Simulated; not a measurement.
**CH₆BBrOSi: molecular dynamics (part 1 of 3)**

CH₆BBrOSi, computed with RKS B3LYP/def2-SVP.

It belongs to a series of runs on one base structure; here: dynamics from the highest image of the converged band.

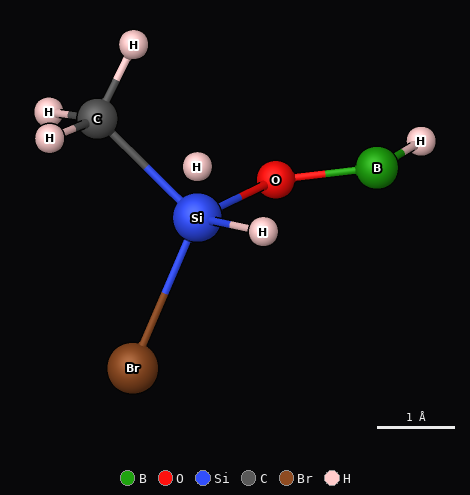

Fig. 1: The starting structure (ball-and-stick view, seen at a tilt). Bond lengths as drawn: Br–Si 2.23 Å, B–H 1.21 Å, B–O 1.34 Å, C–H 1.10 Å, C–Si 1.86 Å, H–Si 1.47 Å and O–Si 1.74 Å.

## Results in brief

```json
{"quantity": "outcome", "value": "finished"}
{"quantity": "mean temperature over the second half", "value": "2394 K"}
{"quantity": "trajectory", "value": "200 steps, 100 fs"}
{"quantity": "ensemble", "value": "nve"}
{"quantity": "temperature in the input", "value": "100.0 K"}
{"quantity": "time step", "value": "0.5 fs"}
{"quantity": "potential energy (last step)", "value": "−81771.1817 eV"}
{"quantity": "mean-field energy (last step)", "value": "−81771.1817 eV"}
{"quantity": "largest force (length of the vector) (last step)", "value": "3.075 eV/Å"}
{"quantity": "hardware", "value": "2 threads of Intel Xeon (Granite Rapids), 16 GiB of memory available, shared host"}
{"quantity": "wall time", "value": "7.9 min (CPU time 15 min)"}
{"quantity": "peak memory", "value": "0.35 GiB"}
```

So short a trajectory is not equilibrated.

## Input file
```yaml
crystal:
  periodic: [false, false, false]
  atoms:
    - { symbol: B, position_ang: [-0.233294, 2.108766, 1.272519] }
    - { symbol: O, position_ang: [-0.520657, 1.055233, 0.490622] }
    - { symbol: Si, position_ang: [0.496524, 0.165661, -0.604478] }
    - { symbol: C, position_ang: [0.402458, -1.632407, -0.135198] }
    - { symbol: Br, position_ang: [-0.275747, 0.549741, -2.659197] }
    - { symbol: H, position_ang: [-1.056434, 2.629136, 1.98265] }
    - { symbol: H, position_ang: [-1.783802, 0.316692, 0.28122] }
    - { symbol: H, position_ang: [1.84636, 0.750013, -0.498084] }
    - { symbol: H, position_ang: [0.713926, -1.755121, 0.915248] }
    - { symbol: H, position_ang: [1.089891, -2.211047, -0.773537] }
    - { symbol: H, position_ang: [-0.613823, -2.033565, -0.251168] }
basis:
  gaussian: { orbitals: def2-SVP }
hamiltonian:
  xc: b3lyp
md:
  timestep: 0.5
  n_steps: 200
  ensemble: nve
  temperature: 100.0
  initial_velocities: maxwell_boltzmann
  seed: 10010
```

Launched with:
```bash
dft run input.yaml --threads 2 --pin off --max-ram 3072MiB --backend cpu --events-out ev --progress --plain --runs-dir out
```

## Log
```
Engine: dft, x86_64-unknown-linux-gnu
Functional definition: B3LYP
  parameter a0 = 0.2
  parameter ax = 0.72
  parameter ac = 0.81
  exchange = (1 - a0 - ax)*slater_x + ax*b88_x + a0*exact_x
  correlation = (1 - ac)*vwn_rpa_c + ac*lyp_c
1293 factors; integrals over basis functions are off by at most 3.9e-4 eV
mean field evaluation 1: about -81760.2729 eV, gradient 5.7e1 eV
mean field evaluation 2: about -81752.0089 eV, gradient 7.7e1 eV
mean field evaluation 4: about -81766.7435 eV, gradient 1.7e1 eV
mean field evaluation 8: about -81767.8511 eV, gradient 3.3e-1 eV
mean field evaluation 16: about -81767.8514 eV, gradient 4.6e-5 eV
mean field -81767.85137936 eV, -3004.9131139511 hartree, gradient 4.6e-5 eV, S^2 0.000000; 0 other end points of the search recorded, 0 dependent functions left out
the calculation of the forces begins
reference -81767.85167162 eV, -3004.9131246915 hartree; 37, 37 occupied and 85, 85 virtual orbitals, 1293 factors
md step     0: t =     0.00 fs  T =   100.0 K  F+E_penalty+E_count = -81767.85137936 eV  E_kin = 0.116334 eV  conserved = -81767.73504536 eV  (28 SCF iters)
these checks for a lower state are left out or cut short: starts, cluster_reference, orbital_swaps, neighbouring_geometries, increment
1293 factors; integrals over basis functions are off by at most 4.0e-4 eV
mean field -81767.84967763 eV, -3004.9130514136 hartree, gradient 1.4e-5 eV, S^2 0.000000; 0 other end points of the search recorded, 0 dependent functions left out
the calculation of the forces begins
reference -81767.84997003 eV, -3004.9130621591 hartree; 37, 37 occupied and 85, 85 virtual orbitals, 1293 factors
md step     1: t =     0.50 fs  T =    98.6 K  F+E_penalty+E_count = -81767.84967763 eV  E_kin = 0.114654 eV  conserved = -81767.73502316 eV  (28 SCF iters)
[... from here on the SCF iterations and repeated set-up lines of each step are left out, up to the last step ...]
md step     2: t =     1.00 fs  T =    94.6 K  F+E_penalty+E_count = -81767.84498638 eV  E_kin = 0.110024 eV  conserved = -81767.73496268 eV  (28 SCF iters)
md step     3: t =     1.50 fs  T =    88.9 K  F+E_penalty+E_count = -81767.83825662 eV  E_kin = 0.103376 eV  conserved = -81767.73488063 eV  (28 SCF iters)
md step     4: t =     2.00 fs  T =    82.5 K  F+E_penalty+E_count = -81767.83078020 eV  E_kin = 0.095981 eV  conserved = -81767.73479894 eV  (28 SCF iters)
md step     5: t =     2.50 fs  T =    76.6 K  F+E_penalty+E_count = -81767.82384442 eV  E_kin = 0.089106 eV  conserved = -81767.73473836 eV  (28 SCF iters)
md step     6: t =     3.00 fs  T =    71.9 K  F+E_penalty+E_count = -81767.81840735 eV  E_kin = 0.083695 eV  conserved = -81767.73471193 eV  (28 SCF iters)
md step     7: t =     3.50 fs  T =    68.9 K  F+E_penalty+E_count = -81767.81489329 eV  E_kin = 0.080172 eV  conserved = -81767.73472153 eV  (28 SCF iters)
md step     8: t =     4.00 fs  T =    67.4 K  F+E_penalty+E_count = -81767.81316115 eV  E_kin = 0.078403 eV  conserved = -81767.73475846 eV  (26 SCF iters)
md step     9: t =     4.50 fs  T =    66.9 K  F+E_penalty+E_count = -81767.81263653 eV  E_kin = 0.077829 eV  conserved = -81767.73480793 eV  (28 SCF iters)
md step    10: t =     5.00 fs  T =    66.8 K  F+E_penalty+E_count = -81767.81254295 eV  E_kin = 0.077689 eV  conserved = -81767.73485426 eV  (28 SCF iters)
md step    11: t =     5.50 fs  T =    66.4 K  F+E_penalty+E_count = -81767.81214997 eV  E_kin = 0.077265 eV  conserved = -81767.73488505 eV  (28 SCF iters)
md step    12: t =     6.00 fs  T =    65.4 K  F+E_penalty+E_count = -81767.81096954 eV  E_kin = 0.076075 eV  conserved = -81767.73489422 eV  (28 SCF iters)
md step    13: t =     6.50 fs  T =    63.6 K  F+E_penalty+E_count = -81767.80886010 eV  E_kin = 0.073979 eV  conserved = -81767.73488118 eV  (28 SCF iters)
md step    14: t =     7.00 fs  T =    61.2 K  F+E_penalty+E_count = -81767.80603532 eV  E_kin = 0.071185 eV  conserved = -81767.73485073 eV  (28 SCF iters)
md step    15: t =     7.50 fs  T =    58.6 K  F+E_penalty+E_count = -81767.80298734 eV  E_kin = 0.068176 eV  conserved = -81767.73481112 eV  (27 SCF iters)
md step    16: t =     8.00 fs  T =    56.4 K  F+E_penalty+E_count = -81767.80035135 eV  E_kin = 0.065579 eV  conserved = -81767.73477283 eV  (27 SCF iters)
md step    17: t =     8.50 fs  T =    55.0 K  F+E_penalty+E_count = -81767.79873922 eV  E_kin = 0.063993 eV  conserved = -81767.73474577 eV  (27 SCF iters)
md step    18: t =     9.00 fs  T =    54.9 K  F+E_penalty+E_count = -81767.79858121 eV  E_kin = 0.063844 eV  conserved = -81767.73473688 eV  (27 SCF iters)
md step    19: t =     9.50 fs  T =    56.1 K  F+E_penalty+E_count = -81767.80001524 eV  E_kin = 0.065266 eV  conserved = -81767.73474910 eV  (27 SCF iters)
md step    20: t =    10.00 fs  T =    58.5 K  F+E_penalty+E_count = -81767.80285437 eV  E_kin = 0.068077 eV  conserved = -81767.73477784 eV  (31 SCF iters)
md step    21: t =    10.50 fs  T =    61.8 K  F+E_penalty+E_count = -81767.80665631 eV  E_kin = 0.071842 eV  conserved = -81767.73481383 eV  (27 SCF iters)
md step    22: t =    11.00 fs  T =    65.4 K  F+E_penalty+E_count = -81767.81087009 eV  E_kin = 0.076025 eV  conserved = -81767.73484463 eV  (27 SCF iters)
md step    23: t =    11.50 fs  T =    68.9 K  F+E_penalty+E_count = -81767.81501709 eV  E_kin = 0.080155 eV  conserved = -81767.73486220 eV  (27 SCF iters)
md step    24: t =    12.00 fs  T =    72.2 K  F+E_penalty+E_count = -81767.81882555 eV  E_kin = 0.083962 eV  conserved = -81767.73486333 eV  (27 SCF iters)
md step    25: t =    12.50 fs  T =    75.1 K  F+E_penalty+E_count = -81767.82227340 eV  E_kin = 0.087421 eV  conserved = -81767.73485258 eV  (27 SCF iters)
md step    26: t =    13.00 fs  T =    77.9 K  F+E_penalty+E_count = -81767.82551816 eV  E_kin = 0.090679 eV  conserved = -81767.73483917 eV  (27 SCF iters)
md step    27: t =    13.50 fs  T =    80.7 K  F+E_penalty+E_count = -81767.82875764 eV  E_kin = 0.093926 eV  conserved = -81767.73483191 eV  (27 SCF iters)
md step    28: t =    14.00 fs  T =    83.6 K  F+E_penalty+E_count = -81767.83209704 eV  E_kin = 0.097262 eV  conserved = -81767.73483459 eV  (27 SCF iters)
md step    29: t =    14.50 fs  T =    86.5 K  F+E_penalty+E_count = -81767.83549156 eV  E_kin = 0.100647 eV  conserved = -81767.73484428 eV  (27 SCF iters)
md step    30: t =    15.00 fs  T =    89.3 K  F+E_penalty+E_count = -81767.83879021 eV  E_kin = 0.103937 eV  conserved = -81767.73485353 eV  (27 SCF iters)
md step    31: t =    15.50 fs  T =    92.0 K  F+E_penalty+E_count = -81767.84184947 eV  E_kin = 0.106995 eV  conserved = -81767.73485460 eV  (27 SCF iters)
md step    32: t =    16.00 fs  T =    94.4 K  F+E_penalty+E_count = -81767.84465215 eV  E_kin = 0.109808 eV  conserved = -81767.73484375 eV  (28 SCF iters)
md step    33: t =    16.50 fs  T =    96.7 K  F+E_penalty+E_count = -81767.84736693 eV  E_kin = 0.112544 eV  conserved = -81767.73482272 eV  (28 SCF iters)
md step    34: t =    17.00 fs  T =    99.3 K  F+E_penalty+E_count = -81767.85031927 eV  E_kin = 0.115521 eV  conserved = -81767.73479874 eV  (28 SCF iters)
md step    35: t =    17.50 fs  T =   102.4 K  F+E_penalty+E_count = -81767.85388169 eV  E_kin = 0.119100 eV  conserved = -81767.73478125 eV  (28 SCF iters)
md step    36: t =    18.00 fs  T =   106.2 K  F+E_penalty+E_count = -81767.85832848 eV  E_kin = 0.123550 eV  conserved = -81767.73477804 eV  (28 SCF iters)
md step    37: t =    18.50 fs  T =   110.8 K  F+E_penalty+E_count = -81767.86371220 eV  E_kin = 0.128919 eV  conserved = -81767.73479277 eV  (28 SCF iters)
md step    38: t =    19.00 fs  T =   116.0 K  F+E_penalty+E_count = -81767.86980842 eV  E_kin = 0.134986 eV  conserved = -81767.73482281 eV  (28 SCF iters)
md step    39: t =    19.50 fs  T =   121.5 K  F+E_penalty+E_count = -81767.87615401 eV  E_kin = 0.141294 eV  conserved = -81767.73486032 eV  (28 SCF iters)
md step    40: t =    20.00 fs  T =   126.6 K  F+E_penalty+E_count = -81767.88216712 eV  E_kin = 0.147272 eV  conserved = -81767.73489524 eV  (28 SCF iters)
md step    41: t =    20.50 fs  T =   131.0 K  F+E_penalty+E_count = -81767.88730752 eV  E_kin = 0.152390 eV  conserved = -81767.73491782 eV  (28 SCF iters)
md step    42: t =    21.00 fs  T =   134.4 K  F+E_penalty+E_count = -81767.89122555 eV  E_kin = 0.156303 eV  conserved = -81767.73492279 eV  (28 SCF iters)
md step    43: t =    21.50 fs  T =   136.6 K  F+E_penalty+E_count = -81767.89384726 eV  E_kin = 0.158937 eV  conserved = -81767.73491048 eV  (32 SCF iters)
md step    44: t =    22.00 fs  T =   138.0 K  F+E_penalty+E_count = -81767.89537140 eV  E_kin = 0.160485 eV  conserved = -81767.73488652 eV  (29 SCF iters)
md step    45: t =    22.50 fs  T =   138.7 K  F+E_penalty+E_count = -81767.89618113 eV  E_kin = 0.161321 eV  conserved = -81767.73486005 eV  (29 SCF iters)
md step    46: t =    23.00 fs  T =   139.1 K  F+E_penalty+E_count = -81767.89670030 eV  E_kin = 0.161859 eV  conserved = -81767.73484085 eV  (29 SCF iters)
md step    47: t =    23.50 fs  T =   139.6 K  F+E_penalty+E_count = -81767.89724045 eV  E_kin = 0.162405 eV  conserved = -81767.73483593 eV  (29 SCF iters)
md step    48: t =    24.00 fs  T =   140.2 K  F+E_penalty+E_count = -81767.89789043 eV  E_kin = 0.163043 eV  conserved = -81767.73484709 eV  (29 SCF iters)
md step    49: t =    24.50 fs  T =   140.6 K  F+E_penalty+E_count = -81767.89848873 eV  E_kin = 0.163619 eV  conserved = -81767.73486965 eV  (29 SCF iters)
md step    50: t =    25.00 fs  T =   140.8 K  F+E_penalty+E_count = -81767.89869689 eV  E_kin = 0.163803 eV  conserved = -81767.73489354 eV  (29 SCF iters)
md step    51: t =    25.50 fs  T =   140.3 K  F+E_penalty+E_count = -81767.89815562 eV  E_kin = 0.163249 eV  conserved = -81767.73490677 eV  (29 SCF iters)
md step    52: t =    26.00 fs  T =   139.1 K  F+E_penalty+E_count = -81767.89667161 eV  E_kin = 0.161772 eV  conserved = -81767.73490010 eV  (29 SCF iters)
md step    53: t =    26.50 fs  T =   137.1 K  F+E_penalty+E_count = -81767.89436443 eV  E_kin = 0.159494 eV  conserved = -81767.73487004 eV  (29 SCF iters)
md step    54: t =    27.00 fs  T =   134.9 K  F+E_penalty+E_count = -81767.89171742 eV  E_kin = 0.156896 eV  conserved = -81767.73482104 eV  (29 SCF iters)
md step    55: t =    27.50 fs  T =   133.0 K  F+E_penalty+E_count = -81767.88950579 eV  E_kin = 0.154742 eV  conserved = -81767.73476428 eV  (30 SCF iters)
md step    56: t =    28.00 fs  T =   132.3 K  F+E_penalty+E_count = -81767.88862065 eV  E_kin = 0.153906 eV  conserved = -81767.73471467 eV  (29 SCF iters)
md step    57: t =    28.50 fs  T =   133.4 K  F+E_penalty+E_count = -81767.88983986 eV  E_kin = 0.155154 eV  conserved = -81767.73468550 eV  (29 SCF iters)
md step    58: t =    29.00 fs  T =   136.6 K  F+E_penalty+E_count = -81767.89361758 eV  E_kin = 0.158932 eV  conserved = -81767.73468515 eV  (29 SCF iters)
md step    59: t =    29.50 fs  T =   142.0 K  F+E_penalty+E_count = -81767.89995269 eV  E_kin = 0.165238 eV  conserved = -81767.73471428 eV  (29 SCF iters)
md step    60: t =    30.00 fs  T =   149.2 K  F+E_penalty+E_count = -81767.90837847 eV  E_kin = 0.173613 eV  conserved = -81767.73476584 eV  (29 SCF iters)
md step    61: t =    30.50 fs  T =   157.5 K  F+E_penalty+E_count = -81767.91807858 eV  E_kin = 0.183253 eV  conserved = -81767.73482600 eV  (30 SCF iters)
md step    62: t =    31.00 fs  T =   166.1 K  F+E_penalty+E_count = -81767.92810595 eV  E_kin = 0.193228 eV  conserved = -81767.73487811 eV  (30 SCF iters)
md step    63: t =    31.50 fs  T =   174.3 K  F+E_penalty+E_count = -81767.93764984 eV  E_kin = 0.202743 eV  conserved = -81767.73490649 eV  (29 SCF iters)
md step    64: t =    32.00 fs  T =   181.7 K  F+E_penalty+E_count = -81767.94628393 eV  E_kin = 0.211384 eV  conserved = -81767.73490020 eV  (29 SCF iters)
md step    65: t =    32.50 fs  T =   188.5 K  F+E_penalty+E_count = -81767.95412609 eV  E_kin = 0.219268 eV  conserved = -81767.73485830 eV  (32 SCF iters)
md step    66: t =    33.00 fs  T =   195.2 K  F+E_penalty+E_count = -81767.96184681 eV  E_kin = 0.227056 eV  conserved = -81767.73479122 eV  (29 SCF iters)
md step    67: t =    33.50 fs  T =   202.7 K  F+E_penalty+E_count = -81767.97050381 eV  E_kin = 0.235785 eV  conserved = -81767.73471886 eV  (30 SCF iters)
md step    68: t =    34.00 fs  T =   211.9 K  F+E_penalty+E_count = -81767.98123147 eV  E_kin = 0.246567 eV  conserved = -81767.73466436 eV  (30 SCF iters)
md step    69: t =    34.50 fs  T =   223.7 K  F+E_penalty+E_count = -81767.99487889 eV  E_kin = 0.260232 eV  conserved = -81767.73464645 eV  (30 SCF iters)
md step    70: t =    35.00 fs  T =   238.2 K  F+E_penalty+E_count = -81768.01172346 eV  E_kin = 0.277052 eV  conserved = -81767.73467099 eV  (29 SCF iters)
md step    71: t =    35.50 fs  T =   255.0 K  F+E_penalty+E_count = -81768.03138078 eV  E_kin = 0.296653 eV  conserved = -81767.73472786 eV  (30 SCF iters)
md step    72: t =    36.00 fs  T =   273.5 K  F+E_penalty+E_count = -81768.05295788 eV  E_kin = 0.318163 eV  conserved = -81767.73479449 eV  (30 SCF iters)
md step    73: t =    36.50 fs  T =   292.7 K  F+E_penalty+E_count = -81768.07540040 eV  E_kin = 0.340555 eV  conserved = -81767.73484556 eV  (31 SCF iters)
md step    74: t =    37.00 fs  T =   312.1 K  F+E_penalty+E_count = -81768.09789994 eV  E_kin = 0.363040 eV  conserved = -81767.73485990 eV  (31 SCF iters)
md step    75: t =    37.50 fs  T =   331.3 K  F+E_penalty+E_count = -81768.12022160 eV  E_kin = 0.385393 eV  conserved = -81767.73482828 eV  (30 SCF iters)
md step    76: t =    38.00 fs  T =   350.8 K  F+E_penalty+E_count = -81768.14284398 eV  E_kin = 0.408088 eV  conserved = -81767.73475615 eV  (30 SCF iters)
md step    77: t =    38.50 fs  T =   371.5 K  F+E_penalty+E_count = -81768.16688309 eV  E_kin = 0.432224 eV  conserved = -81767.73465876 eV  (36 SCF iters)
md step    78: t =    39.00 fs  T =   394.8 K  F+E_penalty+E_count = -81768.19385455 eV  E_kin = 0.459298 eV  conserved = -81767.73455618 eV  (36 SCF iters)
md step    79: t =    39.50 fs  T =   422.0 K  F+E_penalty+E_count = -81768.22536197 eV  E_kin = 0.490895 eV  conserved = -81767.73446672 eV  (35 SCF iters)
md step    80: t =    40.00 fs  T =   454.2 K  F+E_penalty+E_count = -81768.26280903 eV  E_kin = 0.528406 eV  conserved = -81767.73440304 eV  (35 SCF iters)
md step    81: t =    40.50 fs  T =   492.4 K  F+E_penalty+E_count = -81768.30720090 eV  E_kin = 0.572830 eV  conserved = -81767.73437050 eV  (36 SCF iters)
md step    82: t =    41.00 fs  T =   537.0 K  F+E_penalty+E_count = -81768.35906103 eV  E_kin = 0.624694 eV  conserved = -81767.73436730 eV  (35 SCF iters)
md step    83: t =    41.50 fs  T =   588.0 K  F+E_penalty+E_count = -81768.41845615 eV  E_kin = 0.684068 eV  conserved = -81767.73438792 eV  (35 SCF iters)
md step    84: t =    42.00 fs  T =   645.3 K  F+E_penalty+E_count = -81768.48509491 eV  E_kin = 0.750670 eV  conserved = -81767.73442481 eV  (35 SCF iters)
md step    85: t =    42.50 fs  T =   708.3 K  F+E_penalty+E_count = -81768.55846355 eV  E_kin = 0.823992 eV  conserved = -81767.73447117 eV  (30 SCF iters)
md step    86: t =    43.00 fs  T =   776.6 K  F+E_penalty+E_count = -81768.63795391 eV  E_kin = 0.903429 eV  conserved = -81767.73452495 eV  (34 SCF iters)
md step    87: t =    43.50 fs  T =   849.6 K  F+E_penalty+E_count = -81768.72292780 eV  E_kin = 0.988338 eV  conserved = -81767.73459017 eV  (36 SCF iters)
md step    88: t =    44.00 fs  T =   926.6 K  F+E_penalty+E_count = -81768.81267090 eV  E_kin = 1.077987 eV  conserved = -81767.73468438 eV  (34 SCF iters)
md step    89: t =    44.50 fs  T =  1006.9 K  F+E_penalty+E_count = -81768.90616906 eV  E_kin = 1.171328 eV  conserved = -81767.73484061 eV  (34 SCF iters)
md step    90: t =    45.00 fs  T =  1088.7 K  F+E_penalty+E_count = -81769.00167242 eV  E_kin = 1.266571 eV  conserved = -81767.73510138 eV  (34 SCF iters)
md step    91: t =    45.50 fs  T =  1169.5 K  F+E_penalty+E_count = -81769.09609662 eV  E_kin = 1.360579 eV  conserved = -81767.73551743 eV  (33 SCF iters)
md step    92: t =    46.00 fs  T =  1244.9 K  F+E_penalty+E_count = -81769.18437231 eV  E_kin = 1.448249 eV  conserved = -81767.73612291 eV  (33 SCF iters)
md step    93: t =    46.50 fs  T =  1308.4 K  F+E_penalty+E_count = -81769.25906502 eV  E_kin = 1.522164 eV  conserved = -81767.73690149 eV  (32 SCF iters)
md step    94: t =    47.00 fs  T =  1352.2 K  F+E_penalty+E_count = -81769.31076473 eV  E_kin = 1.573024 eV  conserved = -81767.73774113 eV  (31 SCF iters)
md step    95: t =    47.50 fs  T =  1368.0 K  F+E_penalty+E_count = -81769.32988411 eV  E_kin = 1.591492 eV  conserved = -81767.73839260 eV  (31 SCF iters)
md step    96: t =    48.00 fs  T =  1351.2 K  F+E_penalty+E_count = -81769.31035308 eV  E_kin = 1.571863 eV  conserved = -81767.73849036 eV  (31 SCF iters)
md step    97: t =    48.50 fs  T =  1304.1 K  F+E_penalty+E_count = -81769.25479271 eV  E_kin = 1.517096 eV  conserved = -81767.73769719 eV  (31 SCF iters)
md step    98: t =    49.00 fs  T =  1240.3 K  F+E_penalty+E_count = -81769.17892832 eV  E_kin = 1.442938 eV  conserved = -81767.73598998 eV  (32 SCF iters)
md step    99: t =    49.50 fs  T =  1183.9 K  F+E_penalty+E_count = -81769.11118493 eV  E_kin = 1.377276 eV  conserved = -81767.73390934 eV  (32 SCF iters)
md step   100: t =    50.00 fs  T =  1162.0 K  F+E_penalty+E_count = -81769.08423002 eV  E_kin = 1.351791 eV  conserved = -81767.73243951 eV  (32 SCF iters)
md step   101: t =    50.50 fs  T =  1193.3 K  F+E_penalty+E_count = -81769.12058041 eV  E_kin = 1.388195 eV  conserved = -81767.73238497 eV  (32 SCF iters)
md step   102: t =    51.00 fs  T =  1278.5 K  F+E_penalty+E_count = -81769.22109414 eV  E_kin = 1.487356 eV  conserved = -81767.73373826 eV  (31 SCF iters)
```
